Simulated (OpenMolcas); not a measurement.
# BCl (SMILES [B]Cl): a chain of runs

Wanted: a single-point energy (singlet BCl, HF/ANO-R0), then a single-point energy (singlet BCl, CASSCF(4,4)/ANO-R1), then a single-point energy (singlet BCl, CASPT2(4,4)/ANO-R1), then a single-point energy (doublet BCl+, CASPT2(3,4)/ANO-R1) of BCl. 

The results are computed with OpenMolcas 26.06.

## (1) The structure to begin with

BCl has 2 atoms, charge 0, and is taken as a singlet. SMILES: `[B]Cl`. The coordinates come from a GFN2-xTB relaxation.

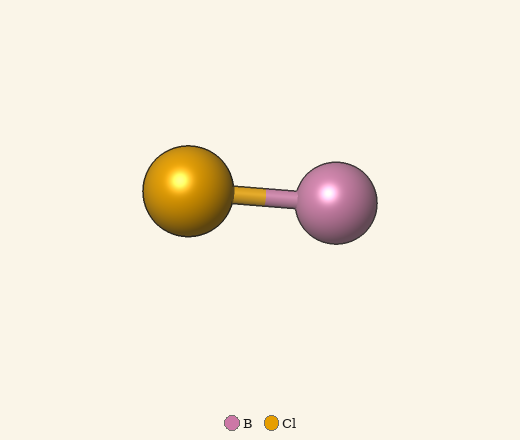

Viewed from a chosen angle; boron pink, chlorine amber.

## (2) The energy at HF/ANO-R0 (sfX2C) (run 1)

Contents of step1.inp:

```
* BCl Hartree-Fock
&gateway
coord
2
angstrom
B        0.000000       0.000000       0.000000
Cl       0.000000       0.000000       1.578530
basis
ANO-R0
group
NoSym
&seward
&scf
prorbitals
1 1
```

On the command line:

```console
$ export MOLCAS_MEM=1860
$ pymolcas step1.inp > step1.log
```

The program printed:

```text
--- Start Module: gateway ---
[...]
--- Stop Module: gateway /rc=_RC_ALL_IS_WELL_ ---
--- Start Module: seward ---
[...]
      Basis functions           14
--- Stop Module: seward /rc=_RC_ALL_IS_WELL_ ---
--- Start Module: scf ---
[...]
       Convergence after   9 Iterations
[...]
::    Total SCF energy                               -485.4491615915
[...]
      Total spin, S                                     0.0000000000
[...]
      Total electronic charge=   22.000000
      Total            charge=   -0.000000
[...]
      Dipole Moment (debye):
      Origin of the operator (angstrom)=    0.0000    0.0000    1.2006
                   X= -7.6955E-14               Y= -5.5502E-15               Z=  1.8826E+00           Total=  1.8826E+00
      Quadrupole Moment (debye*angstrom):
[...]
--- Stop Module: scf /rc=_RC_ALL_IS_WELL_ ---
[...]
```

Wall time 1.6 s (1 thread of Arm Neoverse V2, shared host); peak memory 0.37 GiB.

## (3) The energy at CASSCF(4,4)/ANO-R1 (sfX2C, RICD fitting) (run 2)

Contents of step2.inp:

```
&GATEWAY
 Coord
 2
 angstrom
 B        0.000000       0.000000       0.000000
 Cl       0.000000       0.000000       1.578530
 Basis = ANO-R0
 Group = NoSym

&SEWARD

&RASSCF
 FileOrb = $CurrDir/step1.ScfOrb
 Spin = 1
 Nactel = 4 0 0
 Inactive = 9
 Ras2 = 4
 OrbListing = Nothing
>>> COPY $Project.RunFile RUNFIL1
>>> COPY $Project.RasOrb INPORB

&GATEWAY
 Coord
 2
 angstrom
 B        0.000000       0.000000       0.000000
 Cl       0.000000       0.000000       1.578530
 Basis = ANO-R1
 Group = NoSym
 RICD

&SEWARD
>>> COPY $Project.RunFile RUNFIL2

&EXPBAS

&RASSCF
 FileOrb = $Project.ExpOrb
 Spin = 1
 Nactel = 4 0 0
 Inactive = 9
 Ras2 = 4
 OrbListing = Nothing
 OrbAppear = Compact
```

On the command line:

```console
$ export MOLCAS_MEM=1860
$ pymolcas step2.inp > step2.log
```

The program printed:

```text
--- Start Module: gateway ---
[...]
--- Stop Module: gateway /rc=_RC_ALL_IS_WELL_ ---
[...]
      Basis functions           14
[...]
      Number of active orbitals                  4
[...]
      Spin quantum number                      0.0
[...]
      Active orbitals                            4
[...]
      Number of CSFs                            20
[...]
      Number of root(s) required                 1
[...]
      Convergence after  9 iterations
[...]
      printout of CI-coefficients larger than  0.05 for root  1
      energy=    -485.478642
      conf/sym  1111     Coeff  Weight
             1  2200  -0.97082 0.94250
             6  2020   0.16135 0.02603
             8  2002   0.16871 0.02846
            12  0220   0.05091 0.00259
      Natural orbitals and occupation numbers for root  1
      sym 1:   1.994225   1.890222   0.057818   0.057735
      ************************************************************************************************************************
      *                                                    Final results                                                     *
[...]
::    RASSCF root number  1 Total energy:   -485.47864232
[...]
      Basis functions           32
[...]
--- Start Module: expbas ---
[...]
--- Stop Module: expbas /rc=_RC_ALL_IS_WELL_ ---
--- Start Module: rasscf ---
[...]
      Convergence after 10 iterations
[...]
      Natural orbitals and occupation numbers for root  1
      sym 1:   1.999010   1.876601   0.063113   0.061276
      ************************************************************************************************************************
      *                                                    Final results                                                     *
[...]
::    RASSCF root number  1 Total energy:   -485.59365640
[...]
      Total electronic charge=   22.000000
      Total            charge=   -0.000000
[...]
      Dipole Moment (debye):
      Origin of the operator (angstrom)=    0.0000    0.0000    1.2006
                   X= -1.8838E-15               Y=  2.1240E-13               Z=  2.0248E+00           Total=  2.0248E+00
      Quadrupole Moment (debye*angstrom):
[...]
--- Stop Module: rasscf /rc=_RC_ALL_IS_WELL_ ---
[...]
```

Wall time 3.9 s (1 thread of Arm Neoverse V2, shared host); peak memory 0.37 GiB.

## (4) The energy at CASPT2(4,4)/ANO-R1 (sfX2C, RICD fitting, ipea shift 0.25 Eh, pt2 variant SS) (run 3)

Contents of step3.input:

```
* BCl CASPT2

&GATEWAY
 Coord
 2
 angstrom
 B        0.000000       0.000000       0.000000
 Cl       0.000000       0.000000       1.578530
 Basis
 ANO-R1
 Group
 NoSym
 RICD

&SEWARD

&RASSCF
 FileOrb
 $CurrDir/step2.RasOrb
 Spin
 1
 Nactel
 4 0 0
 Inactive
 9
 Ras2
 4
 OrbListing
 Nothing
 OrbAppear
 Compact

&CASPT2
 Imaginary
 0.2
```

On the command line:

```console
$ export MOLCAS_MEM=1860
$ pymolcas step3.input > step3.log
```

The program printed:

```text
--- Start Module: gateway ---
[...]
--- Stop Module: gateway /rc=_RC_ALL_IS_WELL_ ---
[...]
      Basis functions           32
[...]
--- Start Module: rasscf ---
[...]
      Number of active orbitals                  4
[...]
      Spin quantum number                      0.0
[...]
      Active orbitals                            4
[...]
      Number of CSFs                            20
[...]
      Number of root(s) required                 1
[...]
      Convergence after  4 iterations
[...]
      printout of CI-coefficients larger than  0.05 for root  1
      energy=    -485.593656
      conf/sym  1111     Coeff  Weight
             1  2200  -0.96842 0.93783
             6  2020   0.17625 0.03106
             8  2002   0.17494 0.03061
      Natural orbitals and occupation numbers for root  1
      sym 1:   1.999010   1.876601   0.063113   0.061276
      ************************************************************************************************************************
      *                                                    Final results                                                     *
[...]
::    RASSCF root number  1 Total energy:   -485.59365640
[...]
      Total electronic charge=   22.000000
      Total            charge=   -0.000000
[...]
      Dipole Moment (debye):
      Origin of the operator (angstrom)=    0.0000    0.0000    1.2006
                   X=  4.0208E-14               Y=  1.7249E-13               Z=  2.0248E+00           Total=  2.0248E+00
      Quadrupole Moment (debye*angstrom):
[...]
--- Stop Module: rasscf /rc=_RC_ALL_IS_WELL_ ---
--- Start Module: caspt2 ---
[...]
      E2 (Variational):          -0.1800418743
      Total energy:            -485.7736982779
[...]
      Reference weight:           0.92868
[...]
::    CASPT2 Root  1     Total energy:   -485.77369828
[...]
--- Stop Module: caspt2 /rc=_RC_ALL_IS_WELL_ ---
[...]
```

Run time: 2.2 s. Hardware: 1 thread of Arm Neoverse V2, shared host; peak memory 0.082 GiB.

## (5) The doublet cation: the energy at CASPT2(3,4)/ANO-R1 (sfX2C, RICD fitting, ipea shift 0.25 Eh, pt2 variant SS) (run 4)

Contents of step4.input:

```
* BCl CASPT2
&GATEWAY
COORD
2
angstrom
B        0.000000       0.000000       0.000000
Cl       0.000000       0.000000       1.578530
BASIS=ANO-R1
GROUP=NoSym
RICD
&SEWARD
&RASSCF
FILEORB=$CurrDir/step2.RasOrb
SPIN=2
NACTEL=3 0 0
INACTIVE=9
RAS2=4
ORBLISTING=Nothing
ORBAPPEAR=Compact
&CASPT2
IMAGINARY=0.2
```

On the command line:

```console
$ export MOLCAS_MEM=1860
$ pymolcas step4.input > step4.log
```

The program printed:

```text
--- Start Module: gateway ---
[...]
--- Stop Module: gateway /rc=_RC_ALL_IS_WELL_ ---
[...]
      Basis functions           32
[...]
--- Start Module: rasscf ---
[...]
      Number of active orbitals                  4
[...]
      Spin quantum number                      0.5
[...]
      Active orbitals                            4
[...]
      Number of CSFs                            20
[...]
      Number of root(s) required                 1
[...]
      Convergence after 38 iterations
[...]
      printout of CI-coefficients larger than  0.05 for root  1
      energy=    -485.262380
      conf/sym  1111     Coeff  Weight
             1  2u00  -0.99249 0.98505
            15  0u20  -0.09471 0.00897
            18  0u02  -0.06729 0.00453
      Natural orbitals and occupation numbers for root  1
      sym 1:   1.971531   0.999929   0.019378   0.009161
      ************************************************************************************************************************
      *                                                    Final results                                                     *
[...]
::    RASSCF root number  1 Total energy:   -485.26238034
[...]
      Total electronic charge=   21.000000
      Total            charge=    1.000000
[...]
      Dipole Moment (debye):
      Origin of the operator (angstrom)=    0.0000    0.0000    1.2006
                   X=  1.4105E-05               Y=  2.1433E-05               Z= -2.9887E+00           Total=  2.9887E+00
      Center of Charge (angstrom)
[...]
--- Stop Module: rasscf /rc=_RC_ALL_IS_WELL_ ---
[...]
--- Start Module: caspt2 ---
[...]
      E2 (Variational):          -0.1619786948
      Total energy:            -485.4243590317
[...]
      Reference weight:           0.93415
[...]
::    CASPT2 Root  1     Total energy:   -485.42435903
[...]
--- Stop Module: caspt2 /rc=_RC_ALL_IS_WELL_ ---
[...]
```

Run time: 3.3 s. Hardware: 1 thread of Arm Neoverse V2, shared host; peak memory 0.082 GiB.

## (6) Overview of the runs

| run | level | integral approximation | active rule | partner | energy (Eh) | dipole moment (D) of the reference | wall time |
| --- | --- | --- | --- | --- | --- | --- | --- |
| 1 | HF/ANO-R0 (sfX2C) | none | – | base | -485.449162 | 1.88 | 1.6 s |
| 2 | CASSCF(4,4)/ANO-R1 (sfX2C, RICD fitting) | RICD | frontier window | base | -485.593656 | 2.02 | 3.9 s |
| 3 | CASPT2(4,4)/ANO-R1 (sfX2C, RICD fitting, ipea shift 0.25 Eh, pt2 variant SS) | RICD | frontier window | base | -485.773698 | 2.02 | 2.2 s |
| 4 | CASPT2(3,4)/ANO-R1 (sfX2C, RICD fitting, ipea shift 0.25 Eh, pt2 variant SS) | RICD | frontier window | cation | -485.424359 | – | 3.3 s |

## (7) Outcome

| quantity | value |
| --- | --- |
| doublet cation: total energy | -485.42436 Eh |
| vertical ionisation energy (to the doublet cation) | 9.506 eV |

Removing an electron at fixed nuclei costs 9.51 eV (917 kJ/mol). In run 1 the basis is minimal, so the values are rough. All runs together took 11 s, the longest 3.9 s.
